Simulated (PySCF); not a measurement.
Si$_{3}$NH$_{9}$: NMR shielding calculation

Si$_{3}$NH$_{9}$, SMILES [SiH3]N([SiH3])[SiH3], computed with GIAO BLYP/pcSseg-1 NMR shielding, non-relativistic, gas phase (PySCF 2.14.0).

The geometry comes from this level: GFN2-xTB. It belongs to a series of runs on one base structure; here: BLYP/pcSseg-1; guess vsap. Figures and captions count atoms from 1; the log counts them from 0 in places.

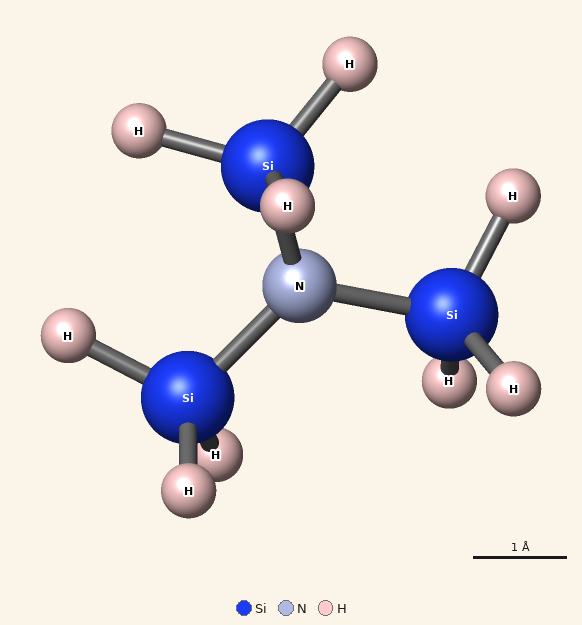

The input geometry (ball-and-stick view, seen at a tilt). Bond lengths as drawn: H–Si 1.46 to 1.47 Å and N–Si 1.74 Å.

**Input file**
```
{"job": {"kind": "nmr", "xc": "BLYP", "basis": "pcSseg-1", "pop": true, "scf": {"guess": "vsap"}}, "charge": 0, "multiplicity": 1}
Si     0.290597     1.650175     0.548625
N      0.027366     0.035999    -0.057878
Si    -1.601950    -0.507489    -0.361634
Si     1.315162    -1.136361     0.042857
H     -0.672072     2.531625    -0.108719
H      0.101217     1.689450     2.003512
H      1.660617     2.030229     0.210157
H     -2.348400     0.619530    -0.916547
H     -1.528882    -1.606536    -1.321894
H     -2.230104    -0.965902     0.883032
H      1.355627    -1.739766     1.380068
H      1.057285    -2.162196    -0.965196
H      2.569148    -0.438270    -0.232702
```

The first line tells a small driver script what to run in PySCF; the rest is the geometry in Å.

Run on 1 CPU thread, shared host.

Launched with:
```bash
OMP_NUM_THREADS=1 python <driver script> task.json out
```

**What the program printed**
```
final grid: 95120 points
cycle   1  E = -918.9897145043  dE =  8.270e+00  |g| = 4.001e+00  |ddm| = 3.294e+01
cycle   2  E = -878.9567574541  dE =  4.003e+01  |g| = 1.520e+01  |ddm| = 3.508e+01
cycle   3  E = -902.2752654080  dE = -2.332e+01  |g| = 1.034e+01  |ddm| = 1.016e+01
cycle   4  E = -913.3341300855  dE = -1.106e+01  |g| = 8.136e+00  |ddm| = 3.031e+00
cycle   5  E = -918.6686548474  dE = -5.335e+00  |g| = 6.506e+00  |ddm| = 1.698e+00
cycle   6  E = -927.1635349565  dE = -8.495e+00  |g| = 2.528e+00  |ddm| = 4.595e+00
cycle   7  E = -928.4670674981  dE = -1.304e+00  |g| = 6.630e-01  |ddm| = 1.668e+00
cycle   8  E = -928.5771553394  dE = -1.101e-01  |g| = 3.258e-01  |ddm| = 1.029e+00
cycle   9  E = -928.5992389730  dE = -2.208e-02  |g| = 4.427e-02  |ddm| = 2.738e-01
cycle  10  E = -928.5998081868  dE = -5.692e-04  |g| = 1.578e-02  |ddm| = 8.578e-02
cycle  11  E = -928.5998621003  dE = -5.391e-05  |g| = 1.369e-03  |ddm| = 1.679e-02
cycle  12  E = -928.5998628131  dE = -7.128e-07  |g| = 4.115e-04  |ddm| = 3.435e-03
cycle  13  E = -928.5998628823  dE = -6.925e-08  |g| = 3.935e-05  |ddm| = 8.928e-04
cycle  14  E = -928.5998628828  dE = -4.679e-10  |g| = 6.516e-06  |ddm| = 5.984e-05
converged SCF energy = -928.5998628828

GIAO shielding tensors (ppm)
atom      isotropic    diamagn.    paramagn.     s11        s22        s33       span
  0 Si     371.181     880.884    -509.702    315.371    338.802    459.371    144.000
  1 N      262.035     328.818     -66.783    254.174    254.284    277.649     23.475
  2 Si     371.245     880.928    -509.684    315.446    338.843    459.445    143.999
  3 Si     371.198     880.910    -509.712    315.569    338.761    459.263    143.693
  4 H       26.950      30.248      -3.298     23.646     25.578     31.626      7.979
  5 H       26.914      29.816      -2.902     23.499     24.707     32.536      9.036
  6 H       26.949      30.244      -3.295     23.645     25.574     31.629      7.984
  7 H       26.953      30.292      -3.339     23.649     25.579     31.630      7.981
  8 H       26.953      30.301      -3.348     23.650     25.577     31.633      7.983
  9 H       26.916      29.865      -2.949     23.500     24.708     32.539      9.039
 10 H       26.915      29.843      -2.927     23.500     24.710     32.536      9.037
 11 H       26.952      30.282      -3.330     23.647     25.576     31.634      7.987
 12 H       26.950      30.266      -3.316     23.648     25.579     31.624      7.976
```

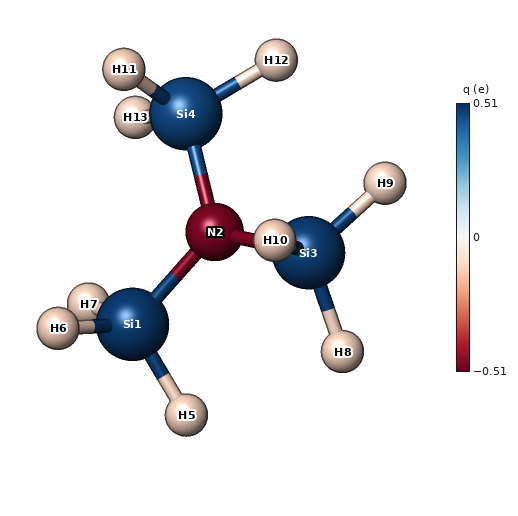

ESP-fitted charges, as the colour of each atom (ball-and-stick view, seen at a tilt; atoms are numbered from 1 in the order of the input). By element: Si +0.46 to +0.48, N −0.48 and H −0.11 to −0.10 e.

**Results in brief**

```tsv
quantity	value
outcome	converged
total energy	−928.599863 hartree
HOMO	−6.10 eV
LUMO	−0.85 eV
dipole moment	0.03 D
isotropic shielding, Si	371.2 to 371.2 ppm
isotropic shielding, N	262.0 ppm
isotropic shielding, H	26.9 ppm
wall time	15 s
peak memory	0.6 GiB
```

**Remarks**

Settings chosen away from the usual ones: BLYP/pcSseg-1; guess vsap.

Hardware used: one thread of Arm Neoverse V2. The machine was shared with other jobs.
